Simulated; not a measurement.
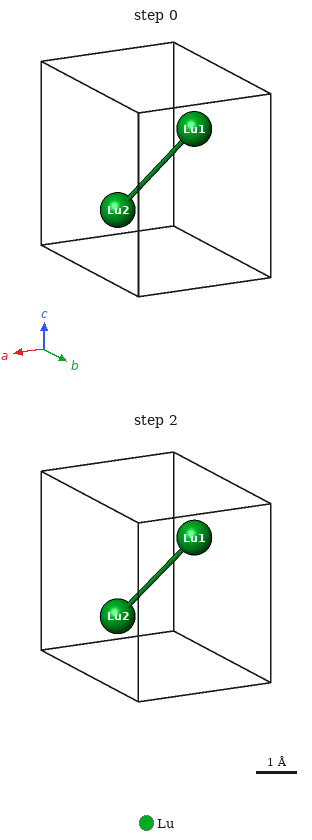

The structure of solid Lu (built on the hcp type) (coarse preliminary run) before (top) and after (bottom) a relaxation, at one scale.

The picture is a ball-and-stick view of the cell of the calculation, seen from a free direction.

The calculation used DFT PBE, scalar-relativistic, plane waves, PAW. Settings: plane-wave cutoff 600 eV; k-point mesh 6 × 6 × 4; occupations gaussian; smearing width 0.05 eV; no spin polarisation; cell and atoms relaxed; force threshold 0.03 eV/Å; at most 60 steps.

Q: Summarise the run.

A: The atoms keep their places relative to the cell (all moves are under 0.005 Å). The drawn cell changes as follows: a = b 3.510 → 3.514 Å (+0.1 %), c 5.563 → 5.417 Å (−2.6 %); the volume changes by −2.4 %. Some distances before and after: Lu1–Lu2 3.442 → 3.384 Å. The space group stays P6_3/mmc (No. 194). After 1 accepted move (2 points after the start) the energy has fallen by 5.8 meV per atom. All forces vanish by symmetry, so only the cell relaxes. The pressure goes from −0.97 to 0.15 GPa. The SCF was repeated once at an unchanged geometry on a basis and grid sized afresh for the cell, which shifted the energy by less than 0.05 meV per atom at most.

Timing: the PBE cell relaxation behind this (2 atoms in its input) took 3.3 s on 4 threads (processor not recorded). The program was a development build.
